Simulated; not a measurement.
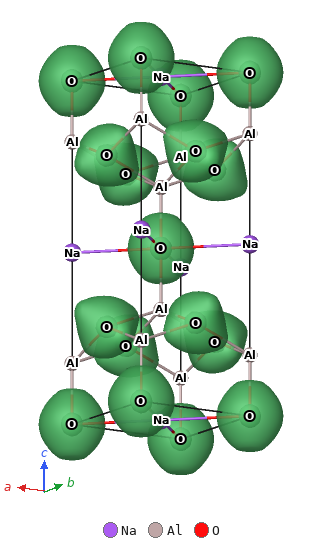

*NaAl2O3. Isosurface of the electron localisation function at 0.65 (green), seen at an oblique angle. Only the valence region is drawn (cores and ρ < 0.01 e/Å³ removed). Sticks mark near contacts.*

Space group I4/mmm; a generated structure, not necessarily the stable one; computed without spin polarisation.

The calculation used DFT PBE, scalar-relativistic, plane waves, PAW.

Core electrons are frozen (PAW), and the valence fields are smoothed inside the atomic spheres.

```
Na Al O
1.0
     3.71296    0.00000    0.00000
     0.00000    3.71296    0.00000
     0.00000    0.00000   10.13032
Na Al O
2 4 6
Direct
  0.00000 0.00000 0.50000
  0.50000 0.50000 0.00000
  0.00000 0.00000 0.82235
  0.50000 0.50000 0.32235
  0.00000 0.00000 0.17765
  0.50000 0.50000 0.67765
  0.50000 0.00000 0.25000
  0.00000 0.50000 0.75000
  0.00000 0.50000 0.25000
  0.50000 0.00000 0.75000
  0.00000 0.00000 0.00000
  0.50000 0.50000 0.50000
```

Describe the localisation domains.

Answer. The ELF exceeds this value in six regions on O in which the atom's valence shell and bonds are merged, counted in one cell of 12 atoms. Any copies at cell faces, edges or corners count once.

Values along some short contacts:
Al–O (1.80 Å): the ELF peaks at about 0.85 in the valence shell of O, 0.6 Å from its nucleus, and is about 0.80 at the midpoint. Na–O (2.63 Å): the ELF is about 0.10 at the midpoint: no shared electron pair shows on this line.

Run time: the PBE single point behind this (6 atoms in its input) needed 2.9 min (wall time) on one thread of Arm Neoverse N1, with a peak memory of 0.64 GiB. Launch command: `dft run input.yaml --threads 1 --pin off --max-ram 2560MiB --backend cpu --events-out ev --progress --plain --runs-dir out`. The host was shared with other jobs. The program was a development build.
